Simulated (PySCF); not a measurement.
**Frequency calculation, with input and output: MoSH₂**

MoSH₂, computed with RKS-based PBE0, Mo def2-TZVP with ECP28, S def2-TZVP, H def2-TZVP; non-relativistic Hamiltonian with a scalar-relativistic core potential; density fitting (PySCF 2.14.0).

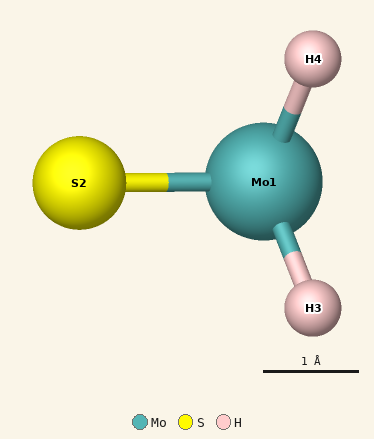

**Figure 1.** The structure (ball-and-stick view, seen on its broad side; atoms are numbered from 1 in the order of the input). Sticks mark near contacts. Bond lengths as drawn: H–Mo 1.68 Å and Mo–S 2.04 Å.

Input file:
```python
from pyscf import gto, scf, dft
mol = gto.M(atom='''
Mo     0.211624     0.366538    -0.252501
S     -0.680186    -1.178097     0.740870
H      1.687866     0.299411     0.539705
H     -0.584618     1.611449     0.539699''',
    basis={'Mo': 'def2-TZVP', 'S': 'def2-TZVP', 'H': 'def2-TZVP'},
    ecp={'Mo': 'def2-TZVP'},
    charge=0, spin=0)
mf = dft.RKS(mol, xc='PBE0')
mf.grids.atom_grid = (75, 302)
aux = {'Mo': 'def2-universal-JKFIT', 'S': 'def2-universal-JKFIT', 'H': 'def2-universal-JKFIT'}
mf = mf.density_fit(auxbasis=aux)
mf.conv_tol = 1e-09
mf.diis_space = 10
mf.max_cycle = 60
mf.verbose = 4
mf.kernel()
```

The script is an equivalent of the set-up of the self-consistent field. The run itself was carried out by a driver, which started from the orbitals of the step before it where there was one and computed the further properties.

Hardware: 2 threads of Arm Neoverse V2, 24 GiB of memory available, shared host.

Run as:
```bash
OMP_NUM_THREADS=2 python axn.py task.json out
```

What the program printed:
```
init E= -467.388665050755
  HOMO = -0.201887296452014  LUMO = -0.104994685285536  gap/eV = 2.63658
cycle= 1 E= -467.388665050755  delta_E= 6.82e-13  |g|= 1.35e-06  |ddm|= 3.77e-06
  HOMO = -0.201887056721048  LUMO = -0.104994467670819  gap/eV = 2.63658
Extra cycle  E= -467.388665050755  delta_E=    0  |g|= 2.02e-06  |ddm|= 3.19e-06
converged SCF energy = -467.388665050755
```

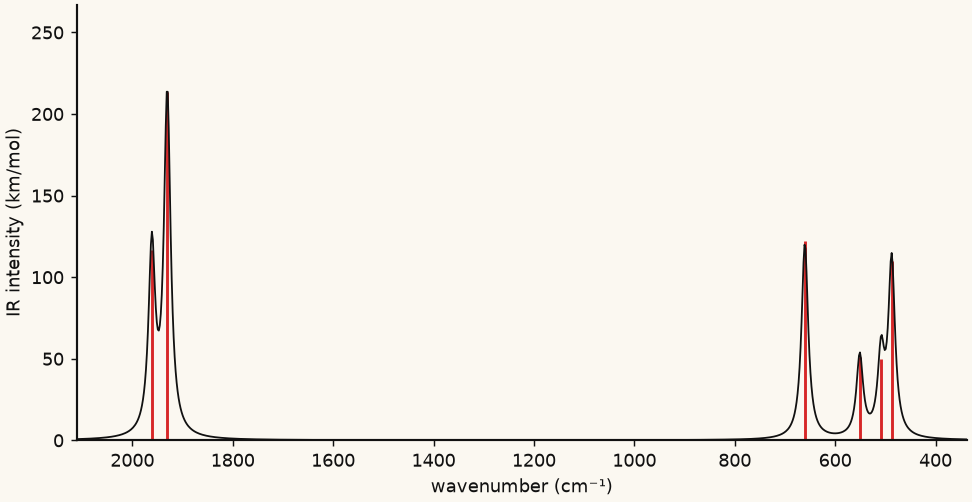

**Figure 2.** Harmonic infrared spectrum, unscaled: sticks (degenerate modes added up, dark ones marked on the axis) with a Lorentzian envelope of 16 cm⁻¹ full width, scaled to the tallest stick. 6 modes from 487 to 1961 cm⁻¹, none imaginary. The strongest line is at 1930 cm⁻¹ (214 km/mol). All modes, in cm⁻¹ (km/mol): 487 (110), 508 (50), 551 (51), 660 (122), 1930 (214), 1961 (117).

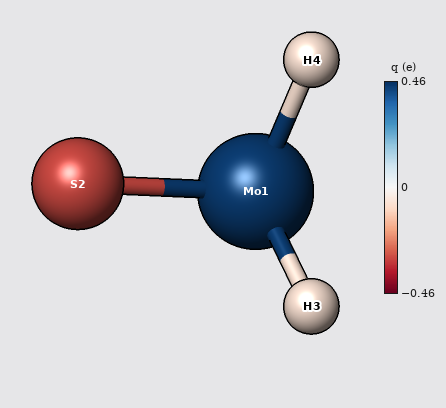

**Figure 3.** Mulliken charges, as the colour of each atom (ball-and-stick view, seen on its broad side; atoms are numbered from 1 in the order of the input). By element: Mo +0.44, S −0.30 and H −0.07 e.

Key numbers:

| quantity | value |
| --- | --- |
| outcome | converged |
| total energy | −467.388665 hartree |
| HOMO | −5.49 eV |
| LUMO | −2.86 eV |
| zero-point energy | 0.013894 hartree |
| dipole moment | 3.28 D |
| wavenumbers, lowest and highest | 487 and 1961 cm⁻¹ |
| wall time | 32 s (CPU time 58 s) |
| peak memory | 1 GiB |
